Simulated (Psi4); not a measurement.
# TPSSh/def2-SVP run of C2H5NO (Acetaldoxime)

What is the vertical ionisation energy of C2H5NO (Acetaldoxime) at TPSSh/def2-SVP? 

The results are computed with Psi4 1.11.

2 further runs of the same task are left out: 2 set aside as unsound or not needed.

## 1. The structure to begin with

C2H5NO has 9 atoms, charge 0, and is taken as a singlet. As SMILES, `C/C=N/O`. The shape is that of a PBE0-D4/def2-TZVP optimisation. This is one conformer, not always the lowest.

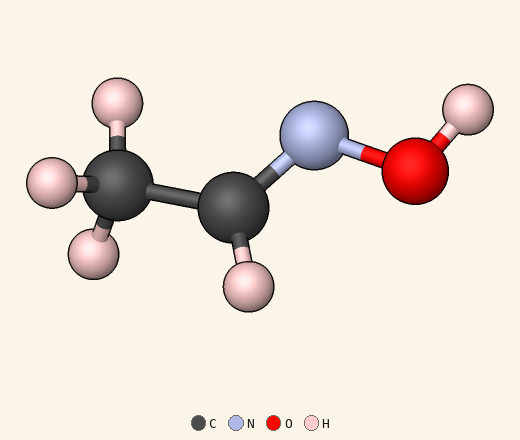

The structure, seen from a chosen angle (carbon dark grey, nitrogen light blue, oxygen red, hydrogen pink).

## 2. Energy and gradient at TPSSh/def2-SVP

File c2h5no.inp:

```
memory 2200 MB

molecule molecule1 {
  0 1
  C
  C 1 1.483986
  N 2 1.265247 1 120.11571
  O 3 1.385579 2 111.78489 1 179.99702
  H 1 1.094056 2 110.65456 3 -120.77909
  H 1 1.089724 5 109.01471 2 -121.62904
  H 1 1.094045 6 109.01679 5 116.46262
  H 2 1.092368 3 120.06118 4 -0.00047
  H 4 0.960862 3 102.94959 2 179.9984
  symmetry c1
  no_reorient
  no_com
}

set {
  basis                def2-SVP
  puream               true
  e_convergence        1e-09
  d_convergence        1e-08
  scf_type             pk
  dft_radial_points    99
  dft_spherical_points 590
}

result, w = gradient('tpssh', return_wfn=True)
```

Command:

```console
$ psi4 c2h5no.inp c2h5no.out -n 1
```

c2h5no.out:

```text
[...]
  Running in c1 symmetry.
[...]
  Nuclear repulsion =  118.021252940373742
[...]
  Multiplicity = 1
[...]
  Nalpha       = 16
  Nbeta        = 16
[...]
    Number of basis functions: 81
[...]
   @RKS iter   1:  -208.72931114720549   -2.46524e-01   8.68229e-03 ADIIS/DIIS
[...]
   @RKS iter  11:  -208.98642510988964   -3.66640e-12   5.80543e-09 DIIS
[...]
    Orbital Energies [Eh]
    ---------------------
    Doubly Occupied:
       1A    -19.089698     2A    -14.295660     3A    -10.150153
       4A    -10.130465     5A     -1.045184     6A     -0.832866
       7A     -0.698267     8A     -0.541393     9A     -0.514442
      10A     -0.433149    11A     -0.416834    12A     -0.386943
      13A     -0.371409    14A     -0.366570    15A     -0.252780
      16A     -0.234275
[...]
  @RKS Final Energy:  -208.98642510988964
   => Energetics <=
    Nuclear Repulsion Energy =            118.0212529403737420
    One-Electron Energy =                -517.0149225468203440
    Two-Electron Energy =                 215.5029101956301645
    DFT Exchange-Correlation Energy =     -25.4956656990732107
    Empirical Dispersion Energy =           0.0000000000000000
    VV10 Nonlocal Energy =                  0.0000000000000000
    Total Energy =                       -208.9864251098896375
[...]
 Multipole Moments:
 ------------------------------------------------------------------------------------
     Multipole            Electronic (a.u.)      Nuclear  (a.u.)        Total (a.u.)
 ------------------------------------------------------------------------------------
 L = 1.  Multiply by 2.5417464519 to convert [e a0] to [Debye]
 Dipole X            :         -0.0000169            0.0000258            0.0000090
 Dipole Y            :         -1.5837256            1.6533955            0.0696699
 Dipole Z            :          3.9968680           -4.1525853           -0.1557173
 Magnitude           :                                                    0.1705924
[...]
  -Total Gradient:
     Atom            X                  Y                   Z
    ------   -----------------  -----------------  -----------------
       1       -0.000004675272    -0.000839679920     0.000480760564
       2       -0.000001121143    -0.009126162065     0.006976168864
       3        0.000000834143     0.015770935094    -0.006577912576
       4        0.000000252073    -0.007133272899    -0.002173763852
       5       -0.004886128293    -0.002973428452     0.002595630650
       6        0.000001749529     0.005743887663     0.001997028426
       7        0.004889594549    -0.002976904384     0.002597501333
       8       -0.000000738895    -0.005916244222    -0.003166061125
       9        0.000000230529     0.007455279368    -0.002730560759
[...]
```

Wall time 96 s (1 thread of Intel Xeon Platinum 8259CL at 2.50GHz (Skylake/Cascade Lake), shared host); peak memory 1.5 GiB.

## 3. The doublet cation

File c2h5no.py:

```python
import psi4

psi4.set_memory(2200000000)
psi4.set_num_threads(1)
psi4.core.set_output_file('c2h5no.out', False)

mol = psi4.geometry("""
1 2
C     -1.88836552     1.11100778     1.30043393
C     -0.30033417    -0.41481378    -0.43573305
N      2.08225142    -0.23173711    -0.35507954
O      3.23691188    -1.79474849    -2.10995481
H     -3.06078940    -0.11438512     2.48291116
H     -0.70613396     2.28227893     2.51331685
H     -3.17319031     2.32904965     0.23275757
H     -1.19383448    -1.69718193    -1.78422272
H      5.00346565    -1.46950773    -1.84441049
units au
symmetry c1
no_reorient
no_com
""")

psi4.set_options({
    'reference': 'uks',
    'puream': True,
    'e_convergence': 1e-09,
    'd_convergence': 1e-08,
    'scf_type': 'pk',
    'dft_radial_points': 99,
    'dft_spherical_points': 590,
    'maxiter': 100,
})

result, w = psi4.gradient('tpssh/def2-SVP', return_wfn=True)
print('gradient / Eh bohr^-1')
print(result.np.round(6))
print(f'energy = {w.energy():.10f} Eh')
for k, v in sorted(psi4.core.scalar_variables().items()):
    print(f'{k:45s} {v:18.10f}')
```

Command:

```console
$ python c2h5no.py
```

c2h5no.out, cut to the lines that bear on the results:

```text
[...]
  Running in c1 symmetry.
[...]
  Nuclear repulsion =  118.021263546459693
[...]
  Multiplicity = 2
[...]
  Nalpha       = 16
  Nbeta        = 15
[...]
    Number of basis functions: 81
[...]
   @UKS iter   1:  -208.45699855340689    2.57889e-02   7.10332e-03 ADIIS/DIIS
[...]
   @UKS iter  15:  -208.63524326527838   -7.95808e-13   3.54833e-09 DIIS
[...]
   @S^2 Observed:                7.528204147E-01
[...]
  @UKS Final Energy:  -208.63524326527838
   => Energetics <=
    Nuclear Repulsion Energy =            118.0212635464596929
    One-Electron Energy =                -508.0527066658855233
    Two-Electron Energy =                 206.5587656568555985
    DFT Exchange-Correlation Energy =     -25.1625658027081407
    Empirical Dispersion Energy =           0.0000000000000000
    VV10 Nonlocal Energy =                  0.0000000000000000
    Total Energy =                       -208.6352432652783762
[...]
 Multipole Moments:
 ------------------------------------------------------------------------------------
     Multipole            Electronic (a.u.)      Nuclear  (a.u.)        Total (a.u.)
 ------------------------------------------------------------------------------------
 L = 1.  Multiply by 2.5417464519 to convert [e a0] to [Debye]
 Dipole X            :        -23.5130377           24.2083743            0.6953366
 Dipole Y            :         10.0176373          -10.4727299           -0.4550926
 Dipole Z            :         12.0478971          -12.5766376           -0.5287405
 Magnitude           :                                                    0.9849715
[...]
  -Total Gradient:
     Atom            X                  Y                   Z
    ------   -----------------  -----------------  -----------------
       1       -0.029312196096     0.002625331157     0.004318402807
       2        0.095683047976     0.002344828922    -0.002210027255
       3       -0.106706729351     0.009665579685     0.015796491568
       4        0.050127379113    -0.019890743675    -0.024095925011
       5        0.008746891569     0.008220279965    -0.001341345988
       6       -0.003083257144    -0.003503840673    -0.003654685385
       7        0.009199289629    -0.001565232434     0.007672005893
       8        0.003612738609     0.005095325714     0.005359226859
       9       -0.028270105654    -0.002992451517    -0.001845002688
[...]
```

On the terminal:

```text
gradient / Eh bohr^-1
[[-0.029312  0.002625  0.004318]
 [ 0.095683  0.002345 -0.00221 ]
 [-0.106707  0.009666  0.015796]
 [ 0.050127 -0.019891 -0.024096]
 [ 0.008747  0.00822  -0.001341]
 [-0.003083 -0.003504 -0.003655]
 [ 0.009199 -0.001565  0.007672]
 [ 0.003613  0.005095  0.005359]
 [-0.02827  -0.002992 -0.001845]]
energy = -208.6352432653 Eh
CURRENT ENERGY                                   -208.6352432653
CURRENT REFERENCE ENERGY                         -208.6352432653
DD SOLVATION ENERGY                                 0.0000000000
DFT FUNCTIONAL TOTAL ENERGY                      -208.6352432653
DFT TOTAL ENERGY                                 -208.6352432653
DFT VV10 ENERGY                                     0.0000000000
DFT XC ENERGY                                     -25.1625658027
GRID ELECTRONS ALPHA                               16.0000000516
GRID ELECTRONS BETA                                15.0000000498
GRID ELECTRONS TOTAL                               31.0000001015
NUCLEAR REPULSION ENERGY                          118.0212635465
ONE-ELECTRON ENERGY                              -508.0527066659
PCM POLARIZATION ENERGY                             0.0000000000
PE ENERGY                                           0.0000000000
SCF ITERATION ENERGY                             -208.6352432653
SCF ITERATIONS                                     15.0000000000
SCF TOTAL ENERGY                                 -208.6352432653
TWO-ELECTRON ENERGY                               206.5587656569
XC GRID RADIAL POINTS                              99.0000000000
XC GRID SPHERICAL POINTS                          590.0000000000
XC GRID TOTAL POINTS                           497201.0000000000
```

Wall time 3.2 min (1 thread of Intel Xeon Platinum 8259CL at 2.50GHz (Skylake/Cascade Lake), shared host); peak memory 1.5 GiB.

## 4. What came out

At TPSSh/def2-SVP:

| quantity | value |
| --- | --- |
| singlet C2H5NO: total energy | -208.98643 Eh |
| singlet C2H5NO: dipole moment | 0.43 D |
| singlet C2H5NO: HOMO energy | -6.37 eV |
| singlet C2H5NO: LUMO energy | -0.09 eV |
| singlet C2H5NO: HOMO–LUMO gap | 6.28 eV |
| singlet C2H5NO: largest force on an atom | 0.879 eV/Å |
| doublet cation: total energy | -208.63524 Eh |
| doublet cation: HOMO energy (highest over α and β) | -14.48 eV |
| doublet cation: LUMO energy (lowest over α and β) | -12.71 eV |
| doublet cation: ⟨S²⟩ | 0.753 |
| doublet cation: largest force on an atom | 5.569 eV/Å |
| vertical ionisation energy (to the doublet cation) | 9.556 eV |

The vertical ionisation energy comes to 9.56 eV (220 kcal/mol). The largest force (singlet C2H5NO) is 0.88 eV/Å: the shape isn't a stationary point for this species at this level. The negative HOMO energy of the first species, 6.37 eV, lies 3.18 eV below that difference.
